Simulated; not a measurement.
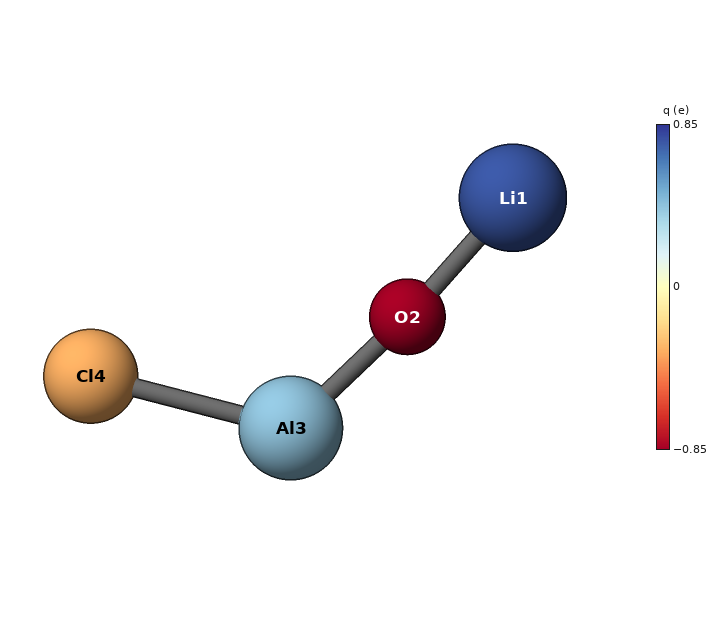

Atoms are coloured by their Mulliken charges. Charge 0, doublet. The computed structure is the end point of a PBE0-D4/def2-TZVP optimisation. No frequency run is at hand to confirm it as a minimum. Level of theory: UKS PBE0-D4/def2-TZVP.

Question: Which atom carries the highest charge (most positive or least negative)?

Answer: Li1 (0.75 e).

Question: And the lowest?

Answer: O2 (−0.84 e).

Give the Mulliken charges atom by atom.

```
atom  value (e)
 Li1       0.75
  O2      −0.84
 Al3       0.41
 Cl4      −0.33
```

Mulliken values depend strongly on the basis set and can even reverse the polarity of a bond.

Time and hardware: the PBE0-D4/def2-TZVP relaxation behind this (4 atoms in its input) needed 22 s on 2 threads of Arm Neoverse V2. The host was shared, and the program was a development build.
